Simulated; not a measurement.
# Vibrational modes of CdCl₂

CdCl₂ in the cubic space group Fm3̄m. The arrows show how the atoms move in two of the vibrations at the zone centre; half a period later all arrows turn round. Modes computed with LDA by linear response (a plane-wave cutoff of 420 eV and 8 × 8 × 8 k-points), at the computed lattice constants.

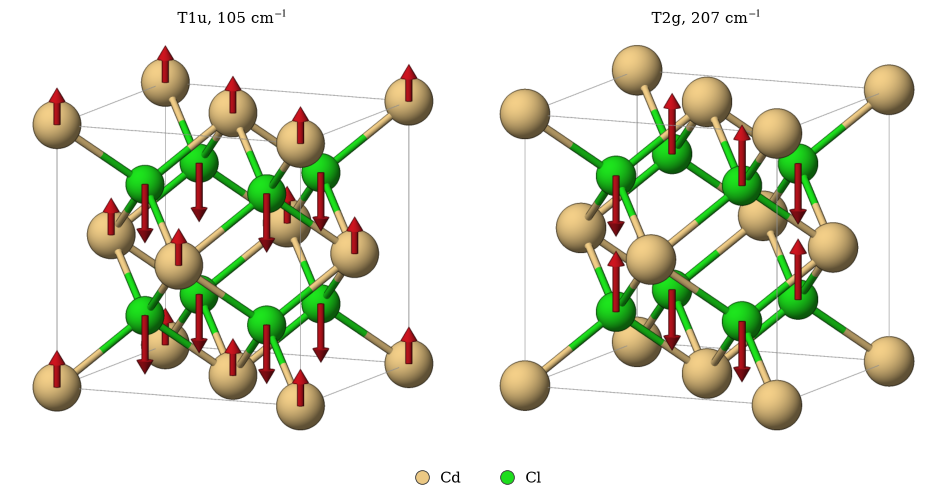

The T1u mode at 105 cm⁻¹ is threefold, so the motion can also point elsewhere; in it Cl has 61 % of the kinetic energy. The T2g mode at 207 cm⁻¹ is threefold, so the motion can also point elsewhere; in it the Cd atom stays at rest and the Cl atoms move. It is seen in Raman scattering. The electric field that a polar vibration sets up near the zone centre splits off a longitudinal mode at a higher frequency, which isn't drawn here.

Away from the zone centre this structure has imaginary frequencies with LDA, so it isn't stable at this level.

This is a hypothetical crystal: its structure was drawn up for calculations, not measured.

Run time: 73 s on 4 threads of Intel Xeon Platinum 8488C (Sapphire Rapids), shared host (DFPT phonons and Raman tensors, LDA, CdCl2, 3 atoms, k-mesh 8×8×8, cutoff 420 eV).
